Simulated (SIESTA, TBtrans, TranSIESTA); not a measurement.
# Green-function transport: 11 atomic layers of ZnSe(001), Se-terminated, between Pd(100) leads (relaxed at zero bias, lead layers held)

A study of how the conductance of 11 atomic layers of ZnSe(001), Se-terminated, between Pd(100) leads (relaxed at zero bias, lead layers held) changes with the level of theory. The current runs along the third cell vector; the first and last atoms are layers of the leads.

Main program and level: SIESTA 5.4.2, TranSIESTA 5.4.2 and TBtrans 5.4.2; PBE, numerical atomic orbitals (DZP), PseudoDojo norm-conserving files converted to PSML; other levels are named step by step, in the first sound run; inputs show where later runs differ.

In doubt: a PseudoDojo file used here is known to give poor structures and forces, which bears on pressures, cells, forces and phonons.

**1. The starting structure**

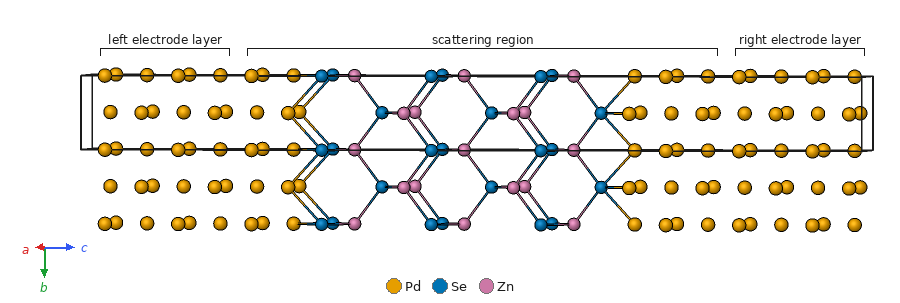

The starting structure, seen from the side, with the c axis across the page (palladium orange, selenium blue, zinc pink). 1×2×1 cells are drawn. Some periodic images of atoms are drawn too.

The cell holds 37 atoms: 26 Pd, 6 Se and 5 Zn. Cell: a = 3.940 Å, b = 3.940 Å, c = 41.972 Å, α = 90.0°, β = 90.0°, γ = 90.0°. Regions: left electrode layer, 8 atoms (8 Pd); scattering region, 21 atoms (10 Pd, 6 Se and 5 Zn); right electrode layer, 8 atoms (8 Pd). The structure's axis is c.

**2. Relaxation with the leads held**

The cell was put together by a script, and a conductance hangs on how the channel binds, so the channel relaxes first, in a cell of fixed length. The input lists the atoms that are held; the electrode layers are among them, since they must match the electrode run.

RELAX.fdf reads:

```
SystemLabel RELAX
NumberOfAtoms 37
NumberOfSpecies 3
%block ChemicalSpeciesLabel
  1 46 Pd
  2 34 Se
  3 30 Zn
%endblock ChemicalSpeciesLabel
LatticeConstant 1.0 Ang
%block LatticeVectors
  3.940000 0.000000 0.000000
  0.000000 3.940000 0.000000
  0.000000 0.000000 41.972438
%endblock LatticeVectors
AtomicCoordinatesFormat Ang
%block AtomicCoordinatesAndAtomicSpecies
  0.000000 0.000000 0.985000 1
  1.970000 1.970000 0.985000 1
  1.970000 0.000000 2.955000 1
  0.000000 1.970000 2.955000 1
  0.000000 0.000000 4.925000 1
  1.970000 1.970000 4.925000 1
  1.970000 0.000000 6.895000 1
  0.000000 1.970000 6.895000 1
  0.000000 0.000000 8.865000 1
  1.970000 1.970000 8.865000 1
  1.970000 0.000000 10.835000 1
  0.000000 1.970000 10.835000 1
  0.000000 0.000000 12.637221 2
  1.970000 0.000000 14.110021 3
  1.970000 1.970000 15.582820 2
  0.000000 1.970000 17.055620 3
  0.000000 0.000000 18.528420 2
  1.970000 0.000000 20.001219 3
  1.970000 1.970000 21.474019 2
  0.000000 1.970000 22.946819 3
  0.000000 0.000000 24.419618 2
  1.970000 0.000000 25.892418 3
  1.970000 1.970000 27.365218 2
  1.970000 0.000000 29.167438 1
  0.000000 1.970000 29.167438 1
  0.000000 0.000000 31.137438 1
  1.970000 1.970000 31.137438 1
  1.970000 0.000000 33.107438 1
  0.000000 1.970000 33.107438 1
  0.000000 0.000000 35.077438 1
  1.970000 1.970000 35.077438 1
  1.970000 0.000000 37.047438 1
  0.000000 1.970000 37.047438 1
  0.000000 0.000000 39.017438 1
  1.970000 1.970000 39.017438 1
  1.970000 0.000000 40.987438 1
  0.000000 1.970000 40.987438 1
%endblock AtomicCoordinatesAndAtomicSpecies
XC.Functional GGA
XC.Authors PBE
PAO.BasisSize DZP
PAO.EnergyShift 0.01 Ry
PAO.SplitNorm 0.15
Mesh.Cutoff 250 Ry
ElectronicTemperature 800 K
Spin non-polarized
MaxSCFIterations 70
SCF.MustConverge true
SCF.DM.Tolerance 0.001
SCF.H.Tolerance 0.01 eV
SCF.Mixer.Method Pulay
SCF.Mixer.Weight 0.05
SCF.Mixer.History 10
WriteMullikenPop 1
%block kgrid.MonkhorstPack
  5 0 0 0.0
  0 5 0 0.0
  0 0 1 0.0
%endblock kgrid.MonkhorstPack
Diag.ParallelOverK true
MD.TypeOfRun Broyden
MD.Steps 16
MD.MaxForceTol 0.08 eV/Ang
MD.MaxDispl 0.15 Ang
Geometry.Must.Converge false
WriteForces true
WriteMDXmol true
%block Geometry.Constraints
  atom [1 -- 8]
  atom [30 -- 37]
%endblock Geometry.Constraints
```

Run with:

```
$ OMP_NUM_THREADS=1 mpirun -n 4 siesta RELAX.fdf > relax.out
```

Output:

```text
[set-up: chosen lines alone; mixer, timer, moment and ruler lines and repeats of a warning are left out throughout]
                           *  WELCOME TO SIESTA  *
reinit: Reading from file RELAX.fdf
reinit: System Label: RELAX
Semicore shell(s) with  8 electrons included in the valence for Pd
Semicore shell(s) with 10 electrons included in the valence for Se
Semicore shell(s) with  8 electrons included in the valence for Zn
%block PAO.Basis                 # Define Basis set
# WARNING: This information might be incomplete!
Pd                    5                    # Species label, number of l-shells
 n=4   0   1                         # n, l, Nzeta
   2.568
   1.000
 n=5   0   2                         # n, l, Nzeta
   7.504      5.540
   1.000      1.000
 n=4   1   1                         # n, l, Nzeta
   2.914
   1.000
 n=5   1   1                         # n, l, Nzeta
   7.504
   1.000
 n=4   2   2                         # n, l, Nzeta
   4.908      3.224
   1.000      1.000
Se                    4                    # Species label, number of l-shells
 n=4   0   2                         # n, l, Nzeta
   4.566      3.195
   1.000      1.000
 n=4   1   2                         # n, l, Nzeta
   5.831      4.139
   1.000      1.000
 n=3   2   1                         # n, l, Nzeta
   2.360
   1.000
 n=4   2   1                         # n, l, Nzeta
   5.831
   1.000
Zn                    5                    # Species label, number of l-shells
 n=3   0   1                         # n, l, Nzeta
   2.063
   1.000
 n=4   0   2                         # n, l, Nzeta
   5.524      3.917
   1.000      1.000
 n=3   1   1                         # n, l, Nzeta
   2.281
   1.000
 n=4   1   1                         # n, l, Nzeta
   5.524
   1.000
 n=3   2   2                         # n, l, Nzeta
   3.525      2.132
   1.000      1.000
%endblock PAO.Basis
siesta: System type = bulk
initatomlists: Number of atoms, orbitals, and projectors:     37   697   666
redata: Spin configuration                          = none
redata: Mesh Cutoff                                 =   250.0000 Ry
redata: Max. number of SCF Iter                     =       70
Total number of electrons:   664.000000
siesta: k-grid: Number of k-points = 13
  [ 1 -- 8 ]
  [ 30 -- 37 ]
                        Begin Broyden opt. move =      0
Attempting to read DM from file... Failed...
InitMesh: MESH = 40 x 40 x 400 = 640000
InitMesh: Mesh cutoff (required, used) =   250.000   251.011 Ry
[...]
iscf     Eharris(eV)        E_KS(eV)     FreeEng(eV)     dDmax    Ef(eV) dHmax(eV)
   scf:    1   -60678.183942  -116317.296900  -116318.121510  1.404289 -1.273073**********
   scf:    2  2972013.950891   794223.393206   794223.120228342.208990  5.523999**********
   scf:    3  -340046.186121  -116050.277985  -116050.989727335.904165 -0.776603**********
   scf:    4  -116958.916527  -125157.867391  -125158.428365  1.459137 -1.626593**********
   scf:    5  -148202.661907  -143444.677352  -143445.444645  3.800222 -2.810089166.254391
   scf:    6  -134870.344748  -141563.129741  -141563.559259  0.922963 -3.393042367.312916
   scf:    7  -141468.951204  -142247.395757  -142247.868922  0.326603 -3.445394302.757136
   scf:    8  -144070.966546  -143996.017524  -143996.883958  0.464157 -3.424434 35.549242
   scf:    9  -140916.806507  -142955.405563  -142955.977406  0.366181 -3.722833241.628415
   scf:   10  -143364.675572  -143165.743326  -143166.336460  0.037202 -3.751431218.227397
   scf:   11  -144118.782245  -144003.761689  -144004.584522  0.197861 -3.993879 50.648901
   scf:   12  -137622.967524  -141953.816668  -141954.292640  0.388560 -3.079710363.481563
[... 98 or more further cycles, with the geometry moves between them ...]
   scf:    2   -77289.029875  -121854.735163  -121855.141606  1.155380 -2.884010**********
   scf:    3  -145191.490451  -144027.309692  -144028.176882  1.154622 -4.207315 36.460772
   scf:    4  -144031.742084  -144038.730196  -144039.603976  0.031571 -4.208660 28.190486
   scf:    5  -144056.610762  -144051.771572  -144052.653705  0.023657 -4.213641  8.221103
   scf:    6  -144053.251532  -144052.923209  -144053.809494  0.008427 -4.211267  1.899400
   scf:    7  -144052.990344  -144052.973617  -144053.860558  0.002372 -4.210695  0.711710
   scf:    8  -144052.961579  -144052.977190  -144053.864630  0.001157 -4.210072  0.424223
   scf:    9  -144052.981437  -144052.979916  -144053.867300  0.000488 -4.209542  0.157087
   scf:   10  -144052.980310  -144052.980450  -144053.867795  0.000300 -4.209223  0.032919
   scf:   11  -144052.980000  -144052.980289  -144053.867630  0.000284 -4.209017  0.104905
   scf:   12  -144052.980612  -144052.980480  -144053.867793  0.000161 -4.209047  0.045696
   scf:   13  -144052.980640  -144052.980577  -144053.867836  0.000146 -4.209096  0.007351
SCF Convergence by DM+H criterion
max |DM_out - DM_in|         :     0.0001459344
max |H_out - H_in|      (eV) :     0.0073513752
SCF cycle converged after 13 iterations
[...]
siesta: E_KS(eV) =          -144052.9806
[...]
Max    0.048638    constrained
[...]
outcoor: Relaxed atomic coordinates (Ang):
[...]
siesta: Final energy (eV):
siesta:  Band Struct. =  -22814.271386
siesta:       Kinetic =   57577.195977
siesta:       Hartree =  114911.227038
siesta:         Edftu =       0.000000
siesta:       Eso     =       0.000000
siesta:    Ext. field =       0.000000
siesta:         Exch. =  -20768.013029
siesta:         Corr. =   -1211.685499
siesta:     Bulk bias =       0.000000
siesta:   Exch.-corr. =  -21979.698528
siesta:  Ion-electron = -291609.624456
siesta:       Ion-ion =   -2952.080608
siesta:       Ekinion =       0.000000
siesta: D3 dispersion =       0.000000
siesta:         Total = -144052.980577
siesta:         Fermi =      -4.209096
[...]
WARNING: BASIS_ENTHALPY and BASIS_HARRIS_ENTHALPY files are deprecated. They will be removed in future releases.
[...]
Job completed
Job completed
```

The job ended after 16 min (4 MPI ranks of Arm Neoverse V1, shared host; peak memory 1.4 GiB).

The steps of the relaxation:

```csv
step,energy less that of the first step (eV)
1,0.0000
2,-0.0377
3,-0.1392
4,-0.1405
5,-0.1526
```

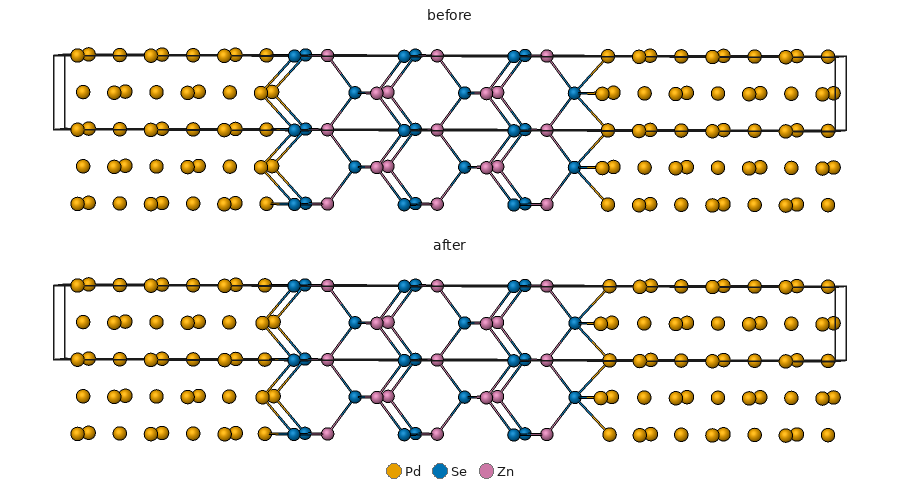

The structure before and after the relaxation, drawn at the same scale.

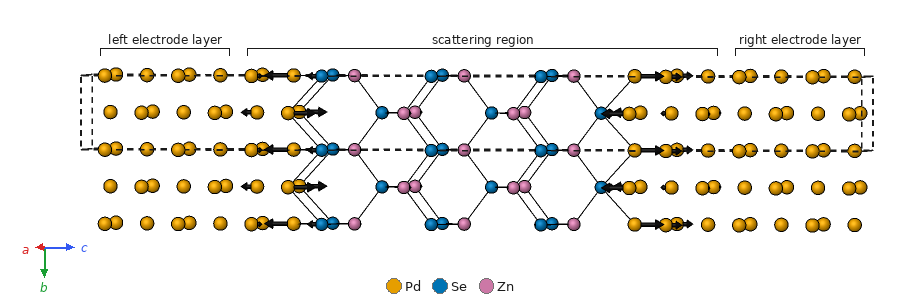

Displacements in the relaxation, exaggerated; the longest in the cell stands for 0.09 Å. 1×2×1 cells are drawn. Some periodic images of atoms are drawn too.

The atoms that moved most (Å):

```csv
atom,dx,dy,dz,length
Pd11,0.000,0.000,-0.089,0.089
Pd24,0.000,0.000,0.088,0.088
Pd25,0.000,0.000,-0.084,0.084
Pd12,0.000,0.000,0.083,0.083
Pd26,0.000,0.000,0.040,0.040
Pd10,0.000,0.000,-0.040,0.040
Se13,0.000,0.000,-0.036,0.036
Se23,0.000,0.000,0.035,0.035
```

The relaxed structure:

```cif
data_structure
_symmetry_space_group_name_H-M 'P 1'
_symmetry_Int_Tables_number 1
_cell_length_a 3.9400
_cell_length_b 3.9400
_cell_length_c 41.9724
_cell_angle_alpha 90.000
_cell_angle_beta 90.000
_cell_angle_gamma 90.000
_cell_volume 651.56
loop_
_atom_site_label
_atom_site_type_symbol
_atom_site_fract_x
_atom_site_fract_y
_atom_site_fract_z
_atom_site_occupancy
Pd1 Pd 0.00000 0.00000 0.02347 1
Pd2 Pd 0.50000 0.50000 0.02347 1
Pd3 Pd 0.50000 0.00000 0.07040 1
Pd4 Pd 0.00000 0.50000 0.07040 1
Pd5 Pd 0.00000 0.00000 0.11734 1
Pd6 Pd 0.50000 0.50000 0.11734 1
Pd7 Pd 0.50000 0.00000 0.16427 1
Pd8 Pd 0.00000 0.50000 0.16427 1
Pd9 Pd 0.00000 0.00000 0.21167 1
Pd10 Pd 0.50000 0.50000 0.21027 1
Pd11 Pd 0.50000 0.00000 0.25603 1
Pd12 Pd 0.00000 0.50000 0.26013 1
Se13 Se 0.00000 0.00000 0.30023 1
Zn14 Zn 0.50000 0.00000 0.33632 1
Se15 Se 0.50000 0.50000 0.37145 1
Zn16 Zn 0.00000 0.50000 0.40654 1
Se17 Se 0.00000 0.00000 0.44153 1
Zn18 Zn 0.50000 0.00000 0.47656 1
Se19 Se 0.50000 0.50000 0.51159 1
Zn20 Zn 0.00000 0.50000 0.54656 1
Se21 Se 0.00000 0.00000 0.58165 1
Zn22 Zn 0.50000 0.00000 0.61674 1
Se23 Se 0.50000 0.50000 0.65281 1
Pd24 Pd 0.50000 0.00000 0.69702 1
Pd25 Pd 0.00000 0.50000 0.69292 1
Pd26 Pd 0.00000 0.00000 0.74280 1
Pd27 Pd 0.50000 0.50000 0.74140 1
Pd28 Pd 0.50000 0.00000 0.78876 1
Pd29 Pd 0.00000 0.50000 0.78897 1
Pd30 Pd 0.00000 0.00000 0.83573 1
Pd31 Pd 0.50000 0.50000 0.83573 1
Pd32 Pd 0.50000 0.00000 0.88266 1
Pd33 Pd 0.00000 0.50000 0.88266 1
Pd34 Pd 0.00000 0.00000 0.92960 1
Pd35 Pd 0.50000 0.50000 0.92960 1
Pd36 Pd 0.50000 0.00000 0.97653 1
Pd37 Pd 0.00000 0.50000 0.97653 1
```

This step gave:

```
free energy                            : -144053.8678 eV
Fermi energy                           : -4.209 eV
orbitals                               : 697
largest force component on a free atom : 0.04864 eV/Å
geometry steps                         : 6
```

The path lists 5 of the run's 6 geometries; the energy of the last one is missing from the table. From the first geometry to the last the energy changes by -0.152 eV.

**3. One principal layer of the lead**

This step: PBE, numerical atomic orbitals (DZP), PseudoDojo norm-conserving files converted to PSML; periodic bulk run (SIESTA 5.4.2).

System of this step: principal layer of the lead. The structure is cubic, space group Fm-3m (No. 225). Conventional cell: a = 3.940 Å, b = 3.940 Å, c = 3.940 Å, α = 90.00°, β = 90.00°, γ = 90.00°. Pd has 12 Pd at 2.79 Å nearest.

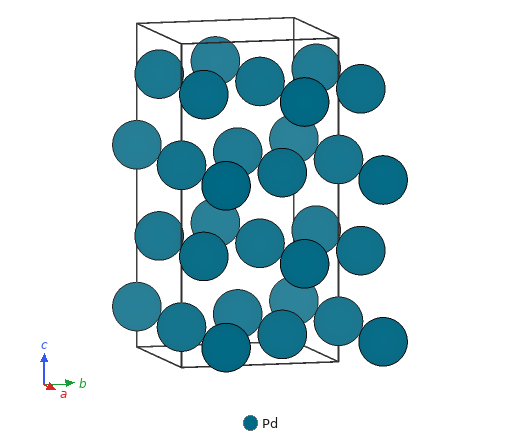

The cell of this step (palladium blue). 2×1×1 cells are drawn. Some periodic images of atoms are drawn too.

First the electrode alone: a periodic run of one principal layer, saved for the self-energies. Its Fermi level is the reference for all that follows.

ELEC.fdf reads:

```
SystemLabel ELEC
NumberOfAtoms 8
NumberOfSpecies 3
%block ChemicalSpeciesLabel
  1 46 Pd
  2 34 Se
  3 30 Zn
%endblock ChemicalSpeciesLabel
LatticeConstant 1.0 Ang
%block LatticeVectors
  3.940000 0.000000 0.000000
  0.000000 3.940000 0.000000
  0.000000 0.000000 7.880000
%endblock LatticeVectors
AtomicCoordinatesFormat Ang
%block AtomicCoordinatesAndAtomicSpecies
  0.000000 0.000000 0.985000 1
  1.970000 1.970000 0.985000 1
  1.970000 0.000000 2.955000 1
  0.000000 1.970000 2.955000 1
  0.000000 0.000000 4.925000 1
  1.970000 1.970000 4.925000 1
  1.970000 0.000000 6.895000 1
  0.000000 1.970000 6.895000 1
%endblock AtomicCoordinatesAndAtomicSpecies
XC.Functional GGA
XC.Authors PBE
PAO.BasisSize DZP
PAO.EnergyShift 0.01 Ry
PAO.SplitNorm 0.15
Mesh.Cutoff 300 Ry
ElectronicTemperature 300 K
Spin non-polarized
MaxSCFIterations 200
SCF.MustConverge true
SCF.DM.Tolerance 0.0001
SCF.H.Tolerance 0.001 eV
SCF.Mixer.Method Pulay
SCF.Mixer.Weight 0.05
SCF.Mixer.History 10
WriteMullikenPop 1
%block kgrid.MonkhorstPack
  8 0 0 0.0
  0 8 0 0.0
  0 0 12 0.0
%endblock kgrid.MonkhorstPack
Diag.ParallelOverK true
TS.HS.Save true
TS.DE.Save true
```

Run with:

```
$ OMP_NUM_THREADS=1 mpirun -n 4 siesta ELEC.fdf > dzp.lead.out
```

Output:

```text
[set-up: chosen lines alone; mixer, timer, moment and ruler lines and repeats of a warning are left out throughout]
                           *  WELCOME TO SIESTA  *
reinit: Reading from file ELEC.fdf
reinit: System Label: ELEC
Semicore shell(s) with  8 electrons included in the valence for Pd
Semicore shell(s) with 10 electrons included in the valence for Se
Semicore shell(s) with  8 electrons included in the valence for Zn
%block PAO.Basis                 # Define Basis set
# WARNING: This information might be incomplete!
Pd                    5                    # Species label, number of l-shells
 n=4   0   1                         # n, l, Nzeta
   2.568
   1.000
 n=5   0   2                         # n, l, Nzeta
   7.504      5.540
   1.000      1.000
 n=4   1   1                         # n, l, Nzeta
   2.914
   1.000
 n=5   1   1                         # n, l, Nzeta
   7.504
   1.000
 n=4   2   2                         # n, l, Nzeta
   4.908      3.224
   1.000      1.000
Se                    4                    # Species label, number of l-shells
 n=4   0   2                         # n, l, Nzeta
   4.566      3.195
   1.000      1.000
 n=4   1   2                         # n, l, Nzeta
   5.831      4.139
   1.000      1.000
 n=3   2   1                         # n, l, Nzeta
   2.360
   1.000
 n=4   2   1                         # n, l, Nzeta
   5.831
   1.000
Zn                    5                    # Species label, number of l-shells
 n=3   0   1                         # n, l, Nzeta
   2.063
   1.000
 n=4   0   2                         # n, l, Nzeta
   5.524      3.917
   1.000      1.000
 n=3   1   1                         # n, l, Nzeta
   2.281
   1.000
 n=4   1   1                         # n, l, Nzeta
   5.524
   1.000
 n=3   2   2                         # n, l, Nzeta
   3.525      2.132
   1.000      1.000
%endblock PAO.Basis
siesta: System type = bulk
initatomlists: Number of atoms, orbitals, and projectors:      8   152   144
redata: Spin configuration                          = none
redata: Mesh Cutoff                                 =   300.0000 Ry
redata: Max. number of SCF Iter                     =      200
Total number of electrons:   144.000000
siesta: k-grid: Number of k-points = 424
Attempting to read DM from file... Failed...
InitMesh: MESH = 48 x 48 x 90 = 207360
InitMesh: Mesh cutoff (required, used) =   300.000   360.524 Ry
[...]
iscf     Eharris(eV)        E_KS(eV)     FreeEng(eV)     dDmax    Ef(eV) dHmax(eV)
   scf:    1   -29450.066745   -29485.292289   -29485.331885  0.466571 -4.824968  2.659064
   scf:    2   -29486.029108   -29485.668582   -29485.708199  0.018758 -4.911695  2.321378
   scf:    3   -29487.309479   -29486.851105   -29486.894308  0.125806 -5.512921  0.027051
   scf:    4   -29486.844147   -29486.848242   -29486.892102  0.005801 -5.543916  0.088212
   scf:    5   -29486.850481   -29486.850116   -29486.894755  0.006351 -5.534620  0.002425
   scf:    6   -29486.848281   -29486.849373   -29486.894194  0.002843 -5.549142  0.050518
   scf:    7   -29486.850560   -29486.850156   -29486.894755  0.002949 -5.534422  0.003205
   scf:    8   -29486.850127   -29486.850142   -29486.894756  0.000171 -5.535401  0.000379
mix: Pulay -- inversion failed, > SVD [rank/size] 4 / 7
   scf:    9   -29486.850152   -29486.850147   -29486.894757  0.000037 -5.535517  0.000171
SCF Convergence by DM+H criterion
max |DM_out - DM_in|         :     0.0000367666
max |H_out - H_in|      (eV) :     0.0001705788
SCF cycle converged after 9 iterations
[...]
siesta: E_KS(eV) =           -29486.8501
[...]
Max    0.006461    constrained
[...]
siesta: Final energy (eV):
siesta:  Band Struct. =   -4726.571936
siesta:       Kinetic =    9874.526635
siesta:       Hartree =    5747.681278
siesta:         Edftu =       0.000000
siesta:       Eso     =       0.000000
siesta:    Ext. field =       0.000000
siesta:         Exch. =   -4340.853594
siesta:         Corr. =    -261.008606
siesta:     Bulk bias =       0.000000
siesta:   Exch.-corr. =   -4601.862201
siesta:  Ion-electron =  -22291.705460
siesta:       Ion-ion =  -18215.490399
siesta:       Ekinion =       0.000000
siesta: D3 dispersion =       0.000000
siesta:         Total =  -29486.850147
siesta:         Fermi =      -5.535517
[...]
WARNING: BASIS_ENTHALPY and BASIS_HARRIS_ENTHALPY files are deprecated. They will be removed in future releases.
[...]
Mulliken Atomic Populations:
Atom #   charge [q] valence [e]  Species
     1     0.000000   18.000000  Pd
     2     0.000000   18.000000  Pd
     3     0.000000   18.000000  Pd
     4     0.000000   18.000000  Pd
     5    -0.000000   18.000000  Pd
     6    -0.000000   18.000000  Pd
     7    -0.000000   18.000000  Pd
     8    -0.000000   18.000000  Pd
--------------------
 Total    -0.000000
[...]
Job completed
Job completed
```

Run time: 33 s. Hardware: 4 MPI ranks; peak memory 0.89 GiB.

This step gave:

```yaml
free_energy: -29486.8948 eV
fermi_energy: -5.536 eV
orbitals: 152
largest_coupling_past_the_next_principal_layer: 0 eV
```

SIESTA lists orbital radii in bohr. The longest on the lead's atoms, 7.50 bohr, is 3.97 Å, so two such orbitals overlap up to 7.94 Å; the nearest atoms of layers two apart are 10.05 Å apart. The projectors of the pseudopotentials let the Hamiltonian reach a little farther than the overlap.

A principal layer may touch only the next one. The stored Hamiltonian has no element past the next layer.

[end of part 1 of 4]

[Logs are printed without paths, hosts, clocks, repeated set-up lines and the standing remarks that a program may print on its own settings, such as how far it seeks lower states.]

[Hosts, paths, dates, database ids (printed as entryN), source tags and the programs' standing remarks are cut or masked in the printed files.]

[The hand estimate by Mott's formula is printed only where it lies within 25 % of the full integral.]
